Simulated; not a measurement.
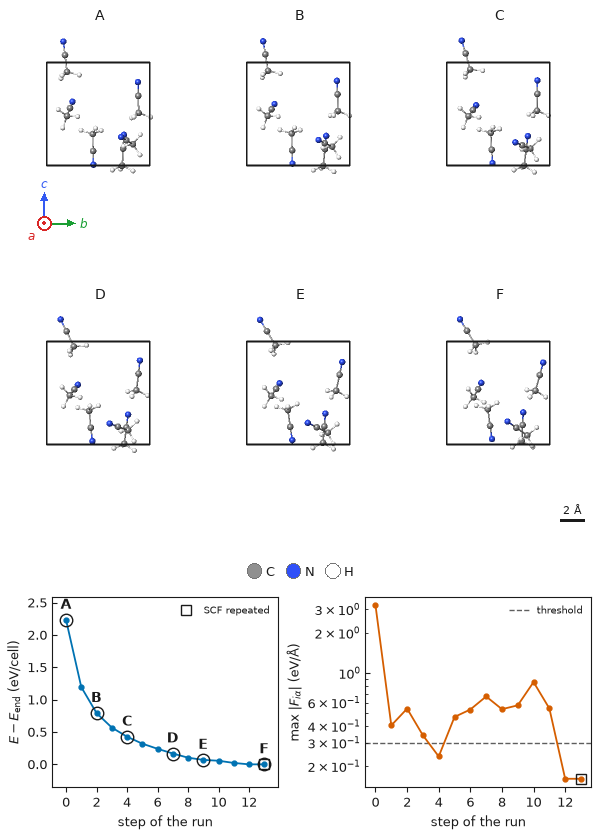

Frames of a relaxation of an amorphous cell of composition H₃C₂N, marked on the history of the run. A ball-and-stick model of the cell of the calculation, seen along the a axis.

The cell holds 6 CH3CN. The run prepares the start of a later molecular dynamics calculation, from a guessed geometry.

These are results of an electronic-structure code, DFT r2SCAN-D3(BJ), scalar-relativistic, plane waves, PAW, not measurements.

Input
```yaml
accuracy: low
crystal:
  lattice:
    - [8.78762, 0.0, 0.0]
    - [0.0, 8.78762, 0.0]
    - [0.0, 0.0, 8.78762]
  atoms:
    - { symbol: C, position: [0.2779132, 0.1956681, 0.4807006] }
    - { symbol: C, position: [0.1334426, 0.2247832, 0.5576058] }
    - { symbol: "N", position: [0.016908, 0.2482685, 0.6196401] }
    - { symbol: H, position: [0.3448178, 0.3001442, 0.474482] }
    - { symbol: H, position: [0.3429579, 0.1100807, 0.5429432] }
    - { symbol: H, position: [0.2573546, 0.1543308, 0.3653805] }
    - { symbol: C, position: [0.0270542, 0.8916112, 0.5104623] }
    - { symbol: C, position: [0.0203165, 0.887848, 0.6765174] }
    - { symbol: "N", position: [0.0148816, 0.8848124, 0.8104628] }
    - { symbol: H, position: [0.0151193, 1.0083962, 0.4698549] }
    - { symbol: H, position: [0.1358527, 0.8464196, 0.4710828] }
    - { symbol: H, position: [-0.0646146, 0.8229194, 0.4624163] }
    - { symbol: C, position: [0.6442863, 0.4454576, 0.3055114] }
    - { symbol: C, position: [0.6641259, 0.4490693, 0.1405047] }
    - { symbol: "N", position: [0.6801291, 0.4519825, 0.007405] }
    - { symbol: H, position: [0.5576811, 0.5275827, 0.3399376] }
    - { symbol: H, position: [0.6086956, 0.3321126, 0.3417929] }
    - { symbol: H, position: [0.7511854, 0.473893, 0.3620284] }
    - { symbol: C, position: [0.9198276, 0.8358056, 0.2061058] }
    - { symbol: C, position: [1.0684786, 0.7723039, 0.244891] }
    - { symbol: "N", position: [1.1883852, 0.7210814, 0.2761763] }
    - { symbol: H, position: [0.8785452, 0.9075704, 0.2987111] }
    - { symbol: H, position: [0.9282984, 0.9044609, 0.1029319] }
    - { symbol: H, position: [0.8380254, 0.744347, 0.1867701] }
    - { symbol: C, position: [0.4645675, 0.7320993, -0.0015399] }
    - { symbol: C, position: [0.4759381, 0.7409843, 0.1640669] }
    - { symbol: "N", position: [0.48511, 0.7481512, 0.2976508] }
    - { symbol: H, position: [0.5061667, 0.8372628, -0.0529238] }
    - { symbol: H, position: [0.5324933, 0.6371585, -0.0439956] }
    - { symbol: H, position: [0.3462755, 0.7150261, -0.0353875] }
    - { symbol: C, position: [0.1122383, 0.1955144, 0.9086765] }
    - { symbol: C, position: [0.088883, 0.1761015, 1.072113] }
    - { symbol: "N", position: [0.0700438, 0.1604425, 1.2039463] }
    - { symbol: H, position: [0.1101985, 0.3161826, 0.8792627] }
    - { symbol: H, position: [0.2220303, 0.1479798, 0.8752647] }
    - { symbol: H, position: [0.0224938, 0.1373485, 0.8454878] }
basis:
  ecutwfc: 500.0
kpoints:
  mp_grid: { grid: [1, 1, 1] }
hamiltonian:
  xc: r2scan
  dispersion: d3bj
scf:
  occupations: { method: fermi_dirac, width: 0.02 }
  lower_state_search: "off"
relax:
  f_tol: 0.3
  max_steps: 15
  adjacent_minimum: "off"
```

Command:
```bash
dft run input.yaml --threads 2 --pin off --max-ram 5120MiB --backend cpu --events-out ev --progress --plain --runs-dir out
```

> What happens along the run?

N21 moves most: 1.54 Å along [−2 −3 −1]. Largest moves by element: N 1.54 Å, H 1.50 Å, C 1.25 Å. The cell doesn't change. Among the contacts that change: C14–N15 1.178 → 1.155 Å, C20–N21 1.178 → 1.157 Å, C13–C14 1.461 → 1.444 Å, C1–C2 1.461 → 1.446 Å. The energy falls by 2.234 eV per cell of the calculation in 12 accepted moves (13 points after the start). Largest force component: 3.2 eV/Å at the start, 0.16 eV/Å at the end. 1 step only repeated the SCF at the same geometry. The forces were under the threshold at step 4 (counted from 0), but the run went on from there. From step 0 to 2: N21 moves most (0.39 Å), energy −1.441 eV per cell of the calculation. From step 2 to 4: N21 moves most (0.37 Å), energy −0.365 eV per cell of the calculation. From step 4 to 7: N atoms move most (0.58 Å), energy −0.260 eV per cell of the calculation. From step 7 to 9: N and H atoms move most (0.36 Å), energy −99.0 meV per cell of the calculation. From step 9 to 13: H24 moves most (0.39 Å), energy −68.7 meV per cell of the calculation.

| step | E − E(0), meV/atom | largest force component, eV/Å | note |
| --- | --- | --- | --- |
| 0 | 0.00 | 3.2114 |  |
| 1 | -28.88 | 0.4052 |  |
| 2 | -40.03 | 0.5412 |  |
| 3 | -46.25 | 0.3413 |  |
| 4 | -50.18 | 0.2371 |  |
| 5 | -53.16 | 0.4689 |  |
| 6 | -55.37 | 0.5331 |  |
| 7 | -57.39 | 0.6675 |  |
| 8 | -59.19 | 0.5360 |  |
| 9 | -60.14 | 0.5727 |  |
| 10 | -60.50 | 0.8556 |  |
| 11 | -61.45 | 0.5429 |  |
| 12 | -62.05 | 0.1614 |  |
| 13 | -62.05 | 0.1612 | same geometry, SCF repeated |

Limits of the set-up: the program's low-accuracy preset was used.

The r2SCAN-D3(BJ) relaxation behind this (36 atoms in its input) needed 3.5 min (wall time) on 2 threads of Arm Neoverse V2, with a peak memory of 1.3 GiB. The host was shared with other jobs. The program was a development build.
